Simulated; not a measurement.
**Nudged elastic band of SnH₅ClO₄ (part 1 of 2)**

- system: SnH₅ClO₄
- method: RHF/def2-SVP

The run did not end well. It belongs to a series of runs on one base structure; here: band between the two ends.

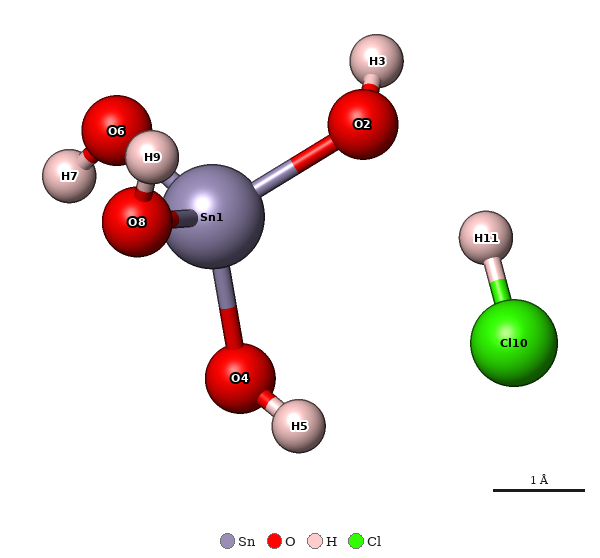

**Figure 1.** The starting structure (ball-and-stick view, seen at a tilt; atoms are numbered from 1 in the order of the input). Sticks mark near contacts.

**Input file**
```yaml
crystal:
  periodic: [false, false, false]
  atoms:
    - { symbol: Sn, position_ang: [-0.390537, -0.085971, -0.085249] }
    - { symbol: O, position_ang: [-0.465783, 0.896904, 1.608134] }
    - { symbol: H, position_ang: [-1.103619, 1.593287, 1.678165] }
    - { symbol: O, position_ang: [1.198122, 0.335102, -1.096927] }
    - { symbol: H, position_ang: [2.030594, 0.257615, -0.651661] }
    - { symbol: O, position_ang: [-1.923601, 0.51483, -1.102099] }
    - { symbol: H, position_ang: [-1.831753, 0.61546, -2.038115] }
    - { symbol: O, position_ang: [-0.443904, -1.971334, 0.338089] }
    - { symbol: H, position_ang: [-0.891187, -2.241533, 1.126296] }
    - { symbol: Cl, position_ang: [2.603744, 0.520451, 2.272777] }
    - { symbol: H, position_ang: [1.375324, 0.891387, 2.349891] }
basis:
  gaussian: { orbitals: def2-SVP }
hamiltonian:
  xc: hf
neb:
  order_check: false
  images: 7
  f_tol: 0.05
  max_iterations: 42
  final_atoms:
    - { symbol: Sn, position_ang: [0.4589533, 0.01297525, 0.02119855] }
    - { symbol: O, position_ang: [-0.90958849, 0.48768967, 2.08650345] }
    - { symbol: H, position_ang: [-1.5520613, 1.05999112, 1.67931116] }
    - { symbol: O, position_ang: [1.21893251, -0.24197022, -1.75342991] }
    - { symbol: H, position_ang: [1.69997426, -1.03842223, -1.91964799] }
    - { symbol: O, position_ang: [-1.01121797, 1.22000501, -0.42004722] }
    - { symbol: H, position_ang: [-1.07391481, 1.44393842, -1.33777973] }
    - { symbol: O, position_ang: [0.07519265, -1.79673213, 0.59385566] }
    - { symbol: H, position_ang: [-0.40699035, -1.86966366, 1.40412131] }
    - { symbol: Cl, position_ang: [2.13269412, 1.05746399, 1.28304257] }
    - { symbol: H, position_ang: [-0.47457393, 0.99092278, 2.76217317] }
  initial_path:
    images:
      - { positions_ang: [[-0.390537, -0.085971, -0.085249], [-0.465783, 0.896904, 1.608134], [-1.103619, 1.593287, 1.678165], [1.198122, 0.335102, -1.096927], [2.030594, 0.257615, -0.651661], [-1.923601, 0.51483, -1.102099], [-1.831753, 0.61546, -2.038115], [-0.443904, -1.971334, 0.338089], [-0.891187, -2.241533, 1.126296], [2.603744, 0.520451, 2.272777], [1.375324, 0.891387, 2.349891]] }
      - { positions_ang: [[-0.28607492, -0.09175164, -0.05119441], [-0.37739577, 0.80939142, 1.77147067], [-1.08592634, 1.2786617, 1.91326499], [1.37635263, 0.19714274, -0.94275743], [2.08753235, -0.0939333, -0.56465995], [-1.66666588, 0.68583355, -1.09594984], [-1.83186002, 0.6801802, -1.84676798], [-0.5361947, -1.94483343, 0.21281374], [-0.99371352, -2.20892888, 1.0162882], [2.28741909, 0.95193736, 1.78651501], [1.18392708, 1.06249829, 2.200278]] }
      - { positions_ang: [[-0.18161284, -0.09753228, -0.01713982], [-0.28900854, 0.72187884, 1.93480734], [-1.06823368, 0.9640364, 2.14836498], [1.55458327, 0.05918347, -0.78858786], [2.1444707, -0.44548161, -0.4776589], [-1.40973076, 0.8568371, -1.08980068], [-1.83196704, 0.74490041, -1.65542097], [-0.6284854, -1.91833286, 0.08753847], [-1.09624005, -2.17632476, 0.90628041], [1.97109418, 1.38342371, 1.30025303], [0.99253017, 1.23360957, 2.05066499]] }
      - { positions_ang: [[-0.07715077, -0.10331292, 0.01691477], [-0.20062131, 0.63436626, 2.09814401], [-1.05054101, 0.6494111, 2.38346498], [1.7328139, -0.07877579, -0.63441829], [2.20140905, -0.79702991, -0.39065784], [-1.15279565, 1.02784066, -1.08365153], [-1.83207405, 0.80962061, -1.46407395], [-0.7207761, -1.89183229, -0.03773679], [-1.19876657, -2.14372064, 0.79627261], [1.65476927, 1.81491007, 0.81399104], [0.80113325, 1.40472086, 1.90105199]] }
      - { positions_ang: [[0.02731131, -0.10909356, 0.05096936], [-0.11223408, 0.54685367, 2.26148068], [-1.03284835, 0.3347858, 2.61856497], [1.91104453, -0.21673506, -0.48024872], [2.25834739, -1.14857822, -0.30365679], [-0.89586053, 1.19884421, -1.07750237], [-1.83218107, 0.87434082, -1.27272693], [-0.8130668, -1.86533172, -0.16301205], [-1.30129309, -2.11111652, 0.68626482], [1.33844436, 2.24639642, 0.32772905], [0.60973633, 1.57583215, 1.75143899]] }
      - { positions_ang: [[0.13522181, -0.07857636, 0.04352665], [-0.31157268, 0.53206267, 2.21773637], [-1.16265159, 0.51608713, 2.38375152], [1.73801653, -0.22304385, -0.79854402], [2.11875411, -1.12103922, -0.70765459], [-0.92469989, 1.20413441, -0.91313858], [-1.64261451, 1.01674022, -1.28899013], [-0.59100194, -1.84818182, 0.02620488], [-1.07771741, -2.05075331, 0.86572894], [1.5370068, 1.94916331, 0.56655743], [0.33865877, 1.42960481, 2.00412253]] }
      - { positions_ang: [[0.2431323, -0.04805916, 0.03608395], [-0.51091128, 0.51727167, 2.17399206], [-1.29245482, 0.69738846, 2.14893806], [1.56498852, -0.22935264, -1.11683931], [1.97916082, -1.09350023, -1.11165239], [-0.95353925, 1.20942461, -0.7487748], [-1.45304794, 1.15913962, -1.30525333], [-0.36893708, -1.83103192, 0.2154218], [-0.85414172, -1.99039009, 1.04519306], [1.73556924, 1.65193021, 0.80538581], [0.0675812, 1.28337747, 2.25680608]] }
      - { positions_ang: [[0.3510428, -0.01754195, 0.02864125], [-0.71024989, 0.50248067, 2.13024776], [-1.42225806, 0.87868979, 1.91412461], [1.39196052, -0.23566143, -1.43513461], [1.83956754, -1.06596123, -1.51565019], [-0.98237861, 1.21471481, -0.58441101], [-1.26348137, 1.30153902, -1.32151653], [-0.14687221, -1.81388203, 0.40463873], [-0.63056603, -1.93002688, 1.22465718], [1.93413168, 1.3546971, 1.04421419], [-0.20349637, 1.13715013, 2.50948962]] }
      - { positions_ang: [[0.4589533, 0.01297525, 0.02119855], [-0.90958849, 0.48768967, 2.08650345], [-1.5520613, 1.05999112, 1.67931116], [1.21893251, -0.24197022, -1.75342991], [1.69997426, -1.03842223, -1.91964799], [-1.01121797, 1.22000501, -0.42004722], [-1.07391481, 1.44393842, -1.33777973], [0.07519265, -1.79673213, 0.59385566], [-0.40699035, -1.86966366, 1.40412131], [2.13269412, 1.05746399, 1.28304257], [-0.47457393, 0.99092278, 2.76217317]] }
```

Launched with:
```bash
dft run input.yaml --threads 2 --pin off --max-ram 3072MiB --backend cpu --events-out ev --progress --plain --runs-dir out
```

**Output**
```
Engine: dft, x86_64-unknown-linux-gnu
Functional definition: HF
  exchange = exact_x
  correlation = 0
1378 factors; integrals over basis functions are off by at most 3.3e-4 eV
mean field evaluation 1: about -26521.1834 eV, gradient 6.0e1 eV
mean field evaluation 2: about -26521.1926 eV, gradient 6.0e1 eV
mean field evaluation 4: about -26527.7811 eV, gradient 3.0e0 eV
mean field evaluation 8: about -26527.8094 eV, gradient 1.3e-4 eV
mean field -26527.80942035 eV, -974.8790150027 hartree, gradient 2.0e-5 eV, S^2 0.000000; 0 other end points of the search recorded, 0 dependent functions left out
the calculation of the forces begins
reference -26527.80942035 eV, -974.8790150027 hartree; 38, 38 occupied and 87, 87 virtual orbitals, 1378 factors
1381 factors; integrals over basis functions are off by at most 6.9e-4 eV
mean field evaluation 16: about -26528.9315 eV, gradient 9.7e-1 eV
mean field -26528.93361028 eV, -974.9203282206 hartree, gradient 1.3e-5 eV, S^2 0.000000; 0 other end points of the search recorded, 0 dependent functions left out
[... from here on the field's lines of each further geometry are left out, up to the last ...]
NEB iter   1: max|band force component| = 2.653e1 eV/Å  barrier→ = 6.1247 eV  barrier← = 7.2489 eV  Δτ_max = 0.1983 Å  (266 SCF iters)
NEB iter   2: max|band force component| = 2.029e0 eV/Å  barrier→ = 1.5293 eV  barrier← = 2.6535 eV  Δτ_max = 0.2000 Å  (249 SCF iters)
NEB iter   3: max|band force component| = 1.534e0 eV/Å  barrier→ = 0.9789 eV  barrier← = 2.1031 eV  Δτ_max = 0.2000 Å  (220 SCF iters)
NEB iter   4: max|band force component| = 2.185e0 eV/Å  barrier→ = 0.8780 eV  barrier← = 2.0021 eV  Δτ_max = 0.1000 Å  (226 SCF iters)
NEB iter   5: max|band force component| = 7.800e-1 eV/Å  barrier→ = 0.7981 eV  barrier← = 1.9223 eV  Δτ_max = 0.2000 Å  (193 SCF iters)
NEB iter   6: max|band force component| = 7.979e-1 eV/Å  barrier→ = 0.8161 eV  barrier← = 1.9403 eV  Δτ_max = 0.0991 Å  (201 SCF iters)
NEB iter   7: max|band force component| = 1.788e0 eV/Å  barrier→ = 0.8210 eV  barrier← = 1.9452 eV  Δτ_max = 0.0502 Å  (192 SCF iters)
NEB iter   8: max|band force component| = 6.088e-1 eV/Å  barrier→ = 0.8078 eV  barrier← = 1.9320 eV  Δτ_max = 0.1004 Å  (184 SCF iters)
NEB iter   9: max|band force component| = 7.033e-1 eV/Å  barrier→ = 0.7468 eV  barrier← = 1.8710 eV  Δτ_max = 0.0499 Å  (199 SCF iters)
NEB iter  10: max|band force component| = 7.996e-1 eV/Å  barrier→ = 0.6768 eV  barrier← = 1.8010 eV  Δτ_max = 0.0501 Å  (182 SCF iters)
NEB iter  11: max|band force component| = 7.500e-1 eV/Å  barrier→ = 0.5999 eV  barrier← = 1.7241 eV  Δτ_max = 0.1004 Å  (184 SCF iters)
NEB iter  12: max|band force component| = 7.688e-1 eV/Å  barrier→ = 0.4369 eV  barrier← = 1.5611 eV  Δτ_max = 0.0502 Å  (204 SCF iters)
NEB iter  13: max|band force component| = 5.471e-1 eV/Å  barrier→ = 0.3691 eV  barrier← = 1.4933 eV  Δτ_max = 0.1015 Å  (193 SCF iters)
NEB iter  14: max|band force component| = 5.228e-1 eV/Å  barrier→ = 0.5085 eV  barrier← = 1.6327 eV  CI = image 5  Δτ_max = 0.1975 Å  (204 SCF iters)
NEB iter  15: max|band force component| = 4.276e-1 eV/Å  barrier→ = 0.6617 eV  barrier← = 1.7859 eV  CI = image 5  Δτ_max = 0.1948 Å  (206 SCF iters)
NEB iter  16: max|band force component| = 3.205e-1 eV/Å  barrier→ = 0.6991 eV  barrier← = 1.8233 eV  CI = image 5  Δτ_max = 0.1975 Å  (198 SCF iters)
NEB iter  17: max|band force component| = 3.833e-1 eV/Å  barrier→ = 0.6490 eV  barrier← = 1.7732 eV  CI = image 5  Δτ_max = 0.1001 Å  (202 SCF iters)
NEB iter  18: max|band force component| = 4.248e-1 eV/Å  barrier→ = 0.6180 eV  barrier← = 1.7422 eV  CI = image 5  Δτ_max = 0.1950 Å  (182 SCF iters)
NEB iter  19: max|band force component| = 5.209e-1 eV/Å  barrier→ = 0.5936 eV  barrier← = 1.7178 eV  CI = image 5  Δτ_max = 0.1951 Å  (204 SCF iters)
NEB iter  20: max|band force component| = 5.002e-1 eV/Å  barrier→ = 0.5908 eV  barrier← = 1.7149 eV  CI = image 5  Δτ_max = 0.1359 Å  (188 SCF iters)
NEB iter  21: max|band force component| = 2.676e-1 eV/Å  barrier→ = 0.6063 eV  barrier← = 1.7305 eV  CI = image 5  Δτ_max = 0.0606 Å  (200 SCF iters)
NEB iter  22: max|band force component| = 1.652e-1 eV/Å  barrier→ = 0.5965 eV  barrier← = 1.7207 eV  CI = image 5  Δτ_max = 0.1697 Å  (194 SCF iters)
NEB iter  23: max|band force component| = 2.138e-1 eV/Å  barrier→ = 0.5902 eV  barrier← = 1.7144 eV  CI = image 5  Δτ_max = 0.0857 Å  (206 SCF iters)
NEB iter  24: max|band force component| = 1.316e-1 eV/Å  barrier→ = 0.5866 eV  barrier← = 1.7108 eV  CI = image 5  Δτ_max = 0.0856 Å  (194 SCF iters)
NEB iter  25: max|band force component| = 1.246e-1 eV/Å  barrier→ = 0.5819 eV  barrier← = 1.7060 eV  CI = image 5  Δτ_max = 0.0856 Å  (194 SCF iters)
NEB iter  26: max|band force component| = 9.461e-2 eV/Å  barrier→ = 0.5793 eV  barrier← = 1.7034 eV  CI = image 5  Δτ_max = 0.0855 Å  (195 SCF iters)
NEB iter  27: max|band force component| = 7.846e-2 eV/Å  barrier→ = 0.5775 eV  barrier← = 1.7017 eV  CI = image 5  Δτ_max = 0.0853 Å  (194 SCF iters)
NEB iter  28: max|band force component| = 1.067e-1 eV/Å  barrier→ = 0.5752 eV  barrier← = 1.6994 eV  CI = image 5  Δτ_max = 0.0429 Å  (198 SCF iters)
NEB iter  29: max|band force component| = 1.121e-1 eV/Å  barrier→ = 0.5731 eV  barrier← = 1.6973 eV  CI = image 5  Δτ_max = 0.0428 Å  (207 SCF iters)
NEB iter  30: max|band force component| = 9.414e-2 eV/Å  barrier→ = 0.5711 eV  barrier← = 1.6953 eV  CI = image 5  Δτ_max = 0.0429 Å  (208 SCF iters)
NEB iter  31: max|band force component| = 8.870e-2 eV/Å  barrier→ = 0.5689 eV  barrier← = 1.6931 eV  CI = image 5  Δτ_max = 0.0429 Å  (207 SCF iters)
NEB iter  32: max|band force component| = 8.757e-2 eV/Å  barrier→ = 0.5662 eV  barrier← = 1.6904 eV  CI = image 5  Δτ_max = 0.0429 Å  (204 SCF iters)
NEB iter  33: max|band force component| = 1.173e-1 eV/Å  barrier→ = 0.5613 eV  barrier← = 1.6854 eV  CI = image 5  Δτ_max = 0.0429 Å  (191 SCF iters)
NEB iter  34: max|band force component| = 1.377e-1 eV/Å  barrier→ = 0.5566 eV  barrier← = 1.6807 eV  CI = image 5  Δτ_max = 0.0433 Å  (188 SCF iters)
NEB iter  35: max|band force component| = 1.552e-1 eV/Å  barrier→ = 0.5512 eV  barrier← = 1.6754 eV  CI = image 5  Δτ_max = 0.0860 Å  (184 SCF iters)
NEB iter  36: max|band force component| = 2.245e-1 eV/Å  barrier→ = 0.5360 eV  barrier← = 1.6602 eV  CI = image 5  Δτ_max = 0.0862 Å  (178 SCF iters)
NEB iter  37: max|band force component| = 3.354e-1 eV/Å  barrier→ = 0.5137 eV  barrier← = 1.6379 eV  CI = image 5  Δτ_max = 0.0872 Å  (182 SCF iters)
NEB iter  38: max|band force component| = 3.542e-1 eV/Å  barrier→ = 0.4966 eV  barrier← = 1.6208 eV  CI = image 5  Δτ_max = 0.1693 Å  (182 SCF iters)
NEB iter  39: max|band force component| = 4.759e-1 eV/Å  barrier→ = 0.4510 eV  barrier← = 1.5752 eV  CI = image 5  Δτ_max = 0.1728 Å  (200 SCF iters)
NEB iter  40: max|band force component| = 6.643e-1 eV/Å  barrier→ = 0.3852 eV  barrier← = 1.5094 eV  CI = image 5  Δτ_max = 0.1691 Å  (213 SCF iters)
NEB iter  41: max|band force component| = 8.033e-1 eV/Å  barrier→ = 0.3101 eV  barrier← = 1.4343 eV  CI = image 5  Δτ_max = 0.2000 Å  (209 SCF iters)
the calculation of the forces begins
reference -26528.32915645 eV, -974.8981149523 hartree; 38, 38 occupied and 87, 87 virtual orbitals, 1381 factors
these checks for a lower state are left out or cut short: starts, cluster_reference, orbital_swaps, neighbouring_geometries, increment
1382 factors; integrals over basis functions are off by at most 7.0e-4 eV
mean field -26528.61815039 eV, -974.9087352836 hartree, gradient 6.5e-6 eV, S^2 0.000000; 0 other end points of the search recorded, 0 dependent functions left out
the calculation of the forces begins
reference -26528.61815039 eV, -974.9087352836 hartree; 38, 38 occupied and 87, 87 virtual orbitals, 1382 factors
NEB iter  42: max|band force component| = 4.787e-1 eV/Å  barrier→ = 0.1614 eV  barrier← = 1.2855 eV  CI = image 5  Δτ_max = 0.0998 Å  (212 SCF iters)
```

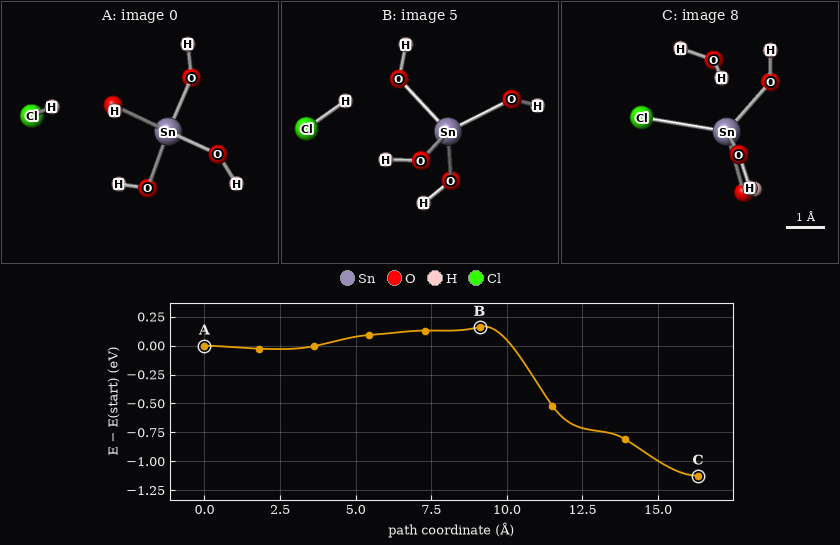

**Figure 2.** Images of the last band (counted from 0; ball-and-stick, seen at a tilt) above the energy along the path; the line is a cubic interpolation that uses the forces. The highest image is number 5, 0.161 eV above the start and 1.286 eV above the end (the climbing image); the end lies 1.124 eV below the start. The path is 16.32 Å long. The band had not converged after 42 iterations.

Timing: the run behind this (11 atoms in its input) lasted 13 min of wall time on 2 threads of Intel Xeon Platinum 8488C (Sapphire Rapids), with a peak memory of 0.38 GiB. The host was shared with other jobs. The program was a development build.
